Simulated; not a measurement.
**ClFH₅NSi···HCl: density, localisation and related maps**

Input file:

```
crystal:
  periodic: [false, false, false]
  atoms:
    - {symbol: Si, position_ang: [-0.229981, 0.259040, -1.195278]}
    - {symbol: Cl, position_ang: [-0.150736, -2.385811, 0.283757]}
    - {symbol: H, position_ang: [1.062572, -0.354681, -1.513519]}
    - {symbol: H, position_ang: [-1.462965, -0.440652, -1.575086]}
    - {symbol: Cl, position_ang: [-0.259711, 2.085665, -2.164347]}
    - {symbol: H, position_ang: [0.594734, 0.132168, 1.178019]}
    - {symbol: N, position_ang: [-0.279219, 0.740410, 0.545526]}
    - {symbol: H, position_ang: [0.731853, -1.610314, 1.109622]}
    - {symbol: F, position_ang: [1.327489, -0.631074, 1.695542]}
    - {symbol: H, position_ang: [-0.179750, 1.745258, 0.655147]}
    - {symbol: H, position_ang: [-1.154187, 0.459990, 0.980618]}
basis:
  gaussian: {orbitals: def2-TZVPP}
hamiltonian: {xc: pbe0, dispersion: d4}
output: {orbitals: {seedname: orbitals}}
```

Launched as:

```sh
dft run in.yaml --threads 8 --pin off --events-out ev --progress --plain --max-ram 19148MiB
```

A transition-state structure; geometry: PBE0-D4/def2-TZVP.

Computed with RKS PBE0-D4/def2-TZVPP.

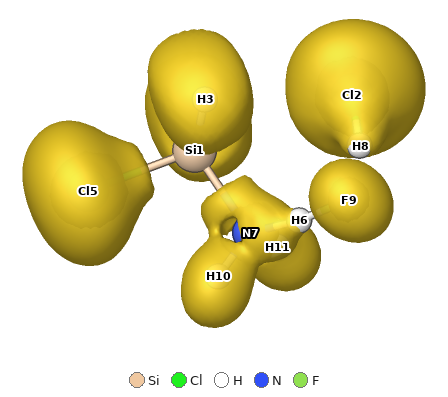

Figure 1. Isosurface of the electron localisation function at 0.75 (yellow), seen at a tilt. Only the valence region is drawn (cores and ρ < 0.01 e/Å³ removed).

Q: What do the ELF domains correspond to?

A: The surface consists of two regions around hydrogen nuclei, one region on Cl in which the atom's valence shell and bonds are merged, one region on F in which the atom's valence shell and bonds are merged, one joined region spread over several atoms (Cl, H), in which their bonds and any lone pairs are merged and one joined region spread over several atoms (H, N), in which their bonds and any lone pairs are merged. Along the contacts the grid gives the following. F9···H8 (1.29 Å): the ELF climbs to about 0.85 towards the hydrogen, whose own shell it is. Si–N (1.81 Å): the ELF peaks at about 0.95 between the atoms: a polar covalent bond.

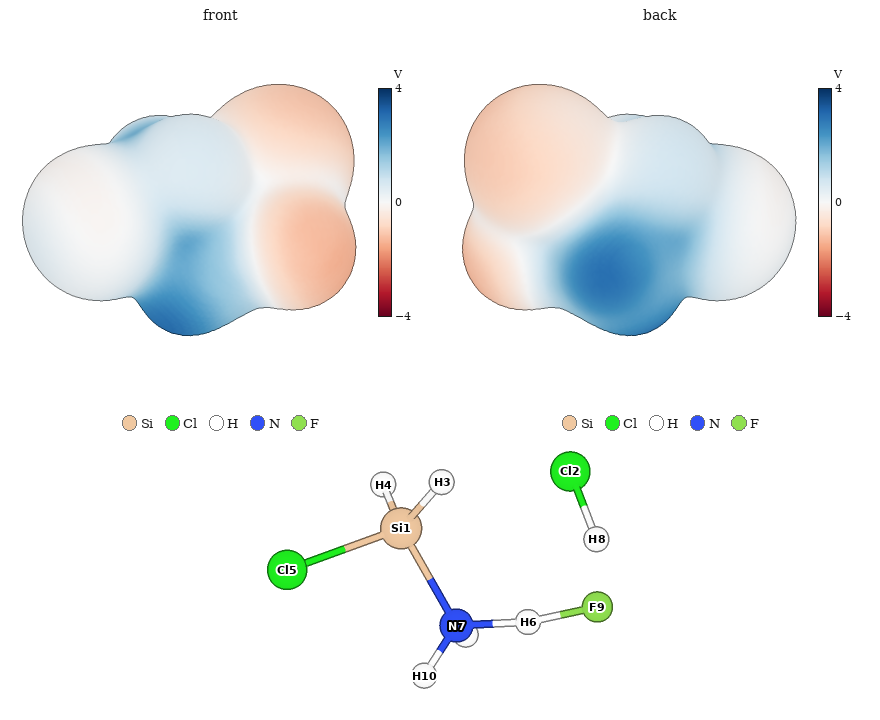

Figure 2. The electrostatic potential painted on the density surface at 0.002 e/bohr³, seen from the front and from behind; red is negative and blue positive. The bare structure is drawn below in the same view.

Q: Where is the surface potential most negative and most positive?

A: The most negative region (about −1.4 V, or −32 kcal/mol for a unit charge) lies over F9, the most positive (about +3.0 V, or +69 kcal/mol for a unit charge) over H10 and H11.

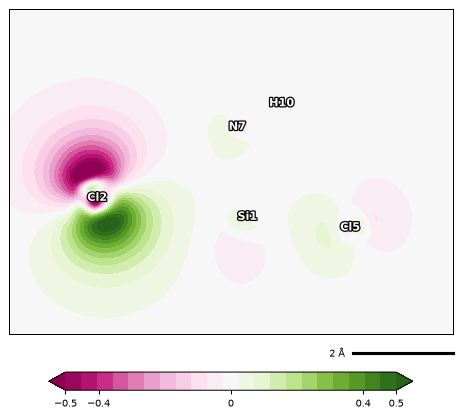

Figure 3. The HOMO on the plane of atoms Cl5, Si1 and N7 (values in Å⁻³ᐟ²; the overall sign is arbitrary).

Q: What is the character of this orbital?

A: It lies mainly on Cl2 (about 90 %); largely a lone pair of Cl2. Its energy is −8.43 eV.

Time and hardware: the PBE0-D4/def2-TZVPP run behind this (11 atoms in its input) needed 2.2 s (wall time) on 8 threads of Arm Neoverse V1. The host was shared, and the program was a development build.
